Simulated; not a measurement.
A series of calculations on C2H4BClTe

## 1. Relaxation

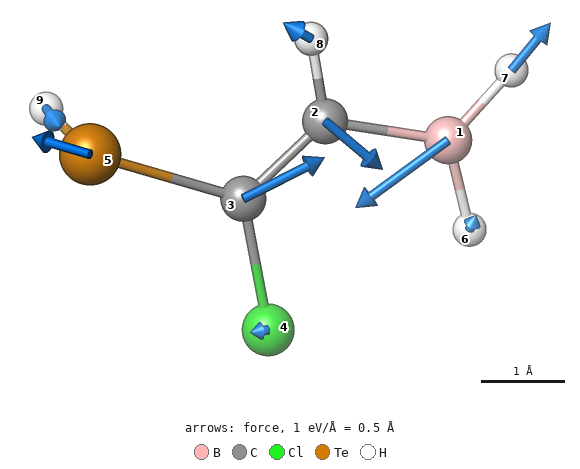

Starting geometry of C2H4BClTe with the computed forces as blue arrows. The picture is a ball-and-stick view, seen at a tilt.

The run was meant to prepare an end point of a later path (torsion) calculation, from a guessed geometry; whether the relaxed structure still is that end point isn't judged here.

Computed with RKS B3LYP-D4/def2-SVP.

Input
```yaml
crystal:
  periodic: [false, false, false]
  atoms:
    - { symbol: B, position_ang: [1.733, -0.1504, -0.5544] }
    - { symbol: C, position_ang: [0.3647, -0.353, 0.2561] }
    - { symbol: C, position_ang: [-0.8966, -0.0734, -0.2106] }
    - { symbol: Cl, position_ang: [-1.0993, 0.6172, -1.7974] }
    - { symbol: Te, position_ang: [-2.5327, -0.4733, 1.0319] }
    - { symbol: H, position_ang: [1.6555, 0.3614, -1.6588] }
    - { symbol: H, position_ang: [2.7561, -0.3752, -0.0832] }
    - { symbol: H, position_ang: [0.5205, -0.7506, 1.2454] }
    - { symbol: H, position_ang: [-2.4127, 1.1509, 1.7538] }
basis:
  gaussian: { orbitals: def2-SVP }
hamiltonian:
  xc: b3lyp
  dispersion: d4
relax:
  f_tol: 0.015
  max_steps: 40
```

Run as
```bash
dft run input.yaml --threads 2 --pin off --max-ram 3072MiB --backend cpu --events-out ev --progress --plain --runs-dir out
```

Is this structure relaxed? If not, where do the atoms go?

Answer. It isn't relaxed: the largest force vector, on B1, is 2.83 eV/Å. The final displacements have little in common with the starting forces (cosine between the two patterns 0.27). After 16 accepted moves (19 points after the start) the energy has fallen by 48.9 kJ/mol. Largest force component: 2.6 eV/Å at the start, 0.0088 eV/Å at the end. The line search rejected the trial steps at points 10, 14, 16 of the run, counted from 0. H9 moves most after the best rigid fit: 1.46 Å. Largest moves by element: H 1.46 Å, Te 0.76 Å, Cl 0.62 Å, C 0.45 Å, B 0.13 Å. Among the contacts that change: Te5–H9 1.781 → 1.668 Å, B1–C2 1.603 → 1.534 Å, B1–H7 1.149 → 1.207 Å, C3–Te5 2.093 → 2.134 Å. Among the angles between lasting bonds that change: C3–C2–H8 121.3° → 114.3°, B1–C2–H8 112.8° → 119.1°, Cl4–C3–Te5 121.7° → 115.7°. Among other motions, groups turn about C3–Te5 by about 90°.

## 2. Relaxation

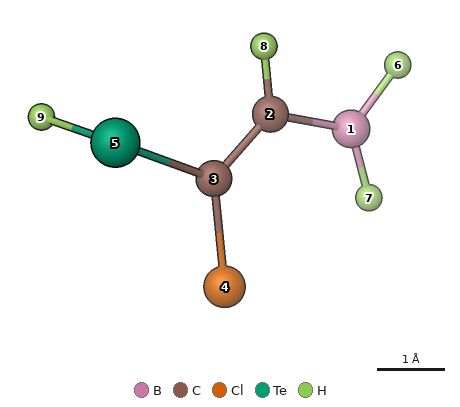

Starting structure of C₂H₄BClTe. Style: ball-and-stick. Shown at a tilt.

The run was meant to prepare an end point of a later path (torsion) calculation, from a guessed geometry; whether the relaxed structure still is that end point isn't judged here.

The calculation used RKS B3LYP-D4/def2-SVP.

Input file:
```yaml
crystal:
  periodic: [false, false, false]
  atoms:
    - { symbol: B, position_ang: [1.733, -0.1504, -0.5544] }
    - { symbol: C, position_ang: [0.3647, -0.353, 0.2561] }
    - { symbol: C, position_ang: [0.25149, -0.83612, 1.53698] }
    - { symbol: Cl, position_ang: [1.67722, -1.34563, 2.39933] }
    - { symbol: Te, position_ang: [-1.65452, -0.96069, 2.39262] }
    - { symbol: H, position_ang: [1.6555, 0.3614, -1.6588] }
    - { symbol: H, position_ang: [2.7561, -0.3752, -0.0832] }
    - { symbol: H, position_ang: [-0.50363, -0.0609, -0.31114] }
    - { symbol: H, position_ang: [-1.87231, -2.59937, 1.72864] }
basis:
  gaussian: { orbitals: def2-SVP }
hamiltonian:
  xc: b3lyp
  dispersion: d4
relax:
  f_tol: 0.015
  max_steps: 40
output:
  orbitals: {}
```

Launched with:
```bash
dft run input.yaml --threads 2 --pin off --max-ram 3072MiB --backend cpu --events-out ev --progress --plain --runs-dir out
```

### What does the optimiser find from here?

The atom that moves furthest after the best rigid fit is H9 (1.45 Å). By element the largest moves are H 1.45 Å, Te 0.76 Å, Cl 0.59 Å, C 0.45 Å, B 0.17 Å. Some distances before and after: Te5–H9 1.781 → 1.668 Å, B1–C2 1.603 → 1.533 Å, B1–H7 1.149 → 1.204 Å, C3–Te5 2.093 → 2.134 Å. Among the angles between lasting bonds that change: C3–C2–H8 121.3° → 114.3°, B1–C2–H8 112.8° → 119.1°, Cl4–C3–Te5 121.7° → 115.7°. Among other motions, groups turn about C3–Te5 by about 90°. The energy falls by 0.480 eV in 14 accepted moves (15 points after the start). Largest force component: 2.2 eV/Å at the start, 0.0041 eV/Å at the end. The line search rejected the trial step at point 12 of the run, counted from 0. Cost: 65 s on 2 threads of Arm Neoverse V1, with other jobs on the host, peak memory 0.26 GiB.

The structure at the end:

```xyz
9

B     1.7885    0.0029   -0.5188
C     0.3939   -0.3008    0.0413
C     0.1088   -1.0250    1.1537
Cl    1.3205   -1.7562    2.1590
Te   -1.9107   -1.3245    1.7738
H     1.8886    0.6638   -1.5240
H     2.7831   -0.4041    0.0234
H    -0.4889    0.0895   -0.4830
H    -1.4762   -2.2655    3.0807
```

After the run, drawn alike:

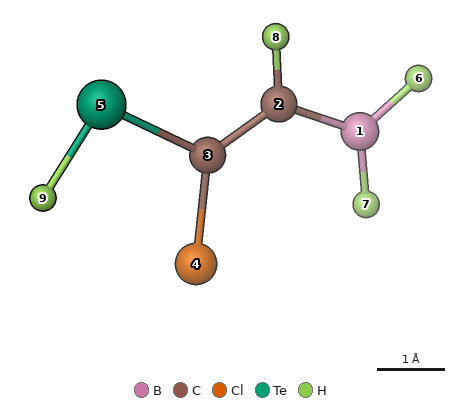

## 3. Path

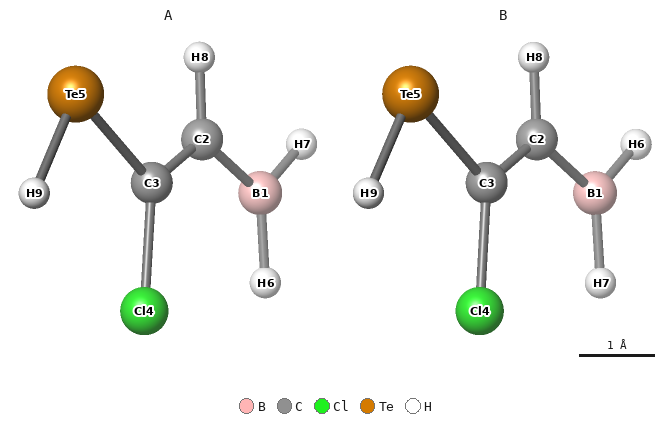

The two relaxed end points of a path for C2H4BClTe. A ball-and-stick model, seen from a free direction.

The calculation used an electronic-structure code, RKS B3LYP-D4/def2-SVP.

The input:
```yaml
crystal:
  periodic: [false, false, false]
  atoms:
    - { symbol: B, position_ang: [1.748449, -0.22827, -0.667931] }
    - { symbol: C, position_ang: [0.563655, -0.358773, 0.296954] }
    - { symbol: C, position_ang: [-0.681147, 0.156098, 0.125996] }
    - { symbol: Cl, position_ang: [-1.154, 1.082743, -1.263718] }
    - { symbol: Te, position_ang: [-2.198625, -0.145659, 1.595404] }
    - { symbol: H, position_ang: [1.647243, 0.375563, -1.704438] }
    - { symbol: H, position_ang: [2.802405, -0.741938, -0.380417] }
    - { symbol: H, position_ang: [0.696295, -0.918156, 1.233011] }
    - { symbol: H, position_ang: [-3.335774, 0.73199, 0.74794] }
basis:
  gaussian: { orbitals: def2-SVP }
hamiltonian:
  xc: b3lyp
  dispersion: d4
neb:
  order_check: false
  images: 7
  f_tol: 0.05
  max_iterations: 60
  initial_path: idpp
  final_atoms:
    - { symbol: B, position_ang: [1.74781558, -0.22738609, -0.66769304] }
    - { symbol: C, position_ang: [0.56396919, -0.35821116, 0.29795386] }
    - { symbol: C, position_ang: [-0.68157789, 0.15372394, 0.12519601] }
    - { symbol: Cl, position_ang: [-1.15441996, 1.07763319, -1.26630642] }
    - { symbol: Te, position_ang: [-2.20081204, -0.15180709, 1.59184381] }
    - { symbol: H, position_ang: [2.80287233, -0.73768905, -0.37876566] }
    - { symbol: H, position_ang: [1.64527751, 0.37306697, -1.70585752] }
    - { symbol: H, position_ang: [0.69834227, -0.91479703, 1.23531122] }
    - { symbol: H, position_ang: [-3.33296599, 0.73906432, 0.75111874] }
```

Run as
```bash
dft run input.yaml --threads 2 --pin off --max-ram 3072MiB --backend cpu --events-out ev --progress --plain --runs-dir out
```

Predict the minimum-energy path and its barrier.

Answer. The two ends have the same energy, and the highest point, image 4, lies 6.7 kcal/mol above the start. The motion is a rotation about the B1–C2 bond by about 180°. No bond forms or breaks between the ends. Among the angles between lasting bonds that change up to the highest image: C2–C3–Cl4 123.6° → 117.1°, B1–C2–C3 126.6° → 120.4°. The band converged in 21 iterations. The largest component of the band force went from 1.5 to 0.05 eV/Å. The climbing image converged on the top of the path. Its vibrational analysis gives one imaginary mode (222i cm⁻¹), as a transition state must have.

Energies of the converged images:

```json
{"image": "0", "path (Å)": "0.00", "E (kcal/mol)": "0.0"}
{"image": "1", "path (Å)": "0.53", "E (kcal/mol)": "0.8"}
{"image": "2", "path (Å)": "1.07", "E (kcal/mol)": "3.1"}
{"image": "3", "path (Å)": "1.60", "E (kcal/mol)": "5.7"}
{"image": "4", "path (Å)": "2.13", "E (kcal/mol)": "6.7"}
{"image": "5", "path (Å)": "2.81", "E (kcal/mol)": "5.6"}
{"image": "6", "path (Å)": "3.49", "E (kcal/mol)": "2.9"}
{"image": "7", "path (Å)": "4.17", "E (kcal/mol)": "0.7"}
{"image": "8", "path (Å)": "4.85", "E (kcal/mol)": "0.0"}
```

The geometry at the top of the path:

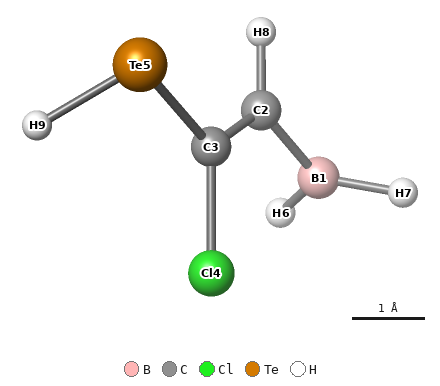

Cost: 8.7 min on 2 threads of Arm Neoverse V1 (shared host), peak memory 0.27 GiB.
